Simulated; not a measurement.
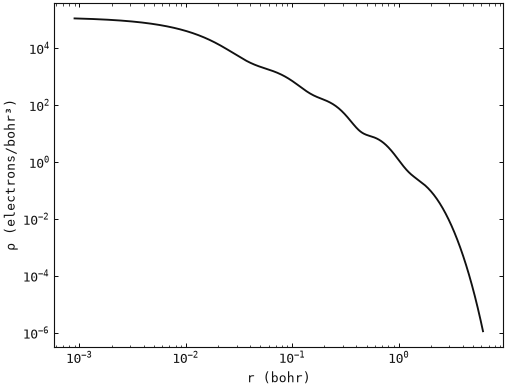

The barium ion Ba²⁺ in the configuration [Xe]. Computed with the in-house radial solver: non-relativistic Kohn-Sham, exchange-only B88, spin-polarised, spherical densities, point nucleus.

The plot shows the electron density ρ(r) on a logarithmic scale.

Q: What does the plot show?

Answer: The density falls from 110000 electrons/bohr³ at the inner end (r = 0.00090 bohr) to 0.001 at r = 3.79 bohr, a common measure of the size of an atom or ion. At the nucleus d ln ρ/dr is −110 per bohr, near the cusp value −2Z = −112. The steps in the slope mark the shells; the radial density has its minima at 0.037, 0.15 and 0.47 bohr.

Time and hardware: the run behind this took 0.31 s of wall time on one thread (processor not recorded).
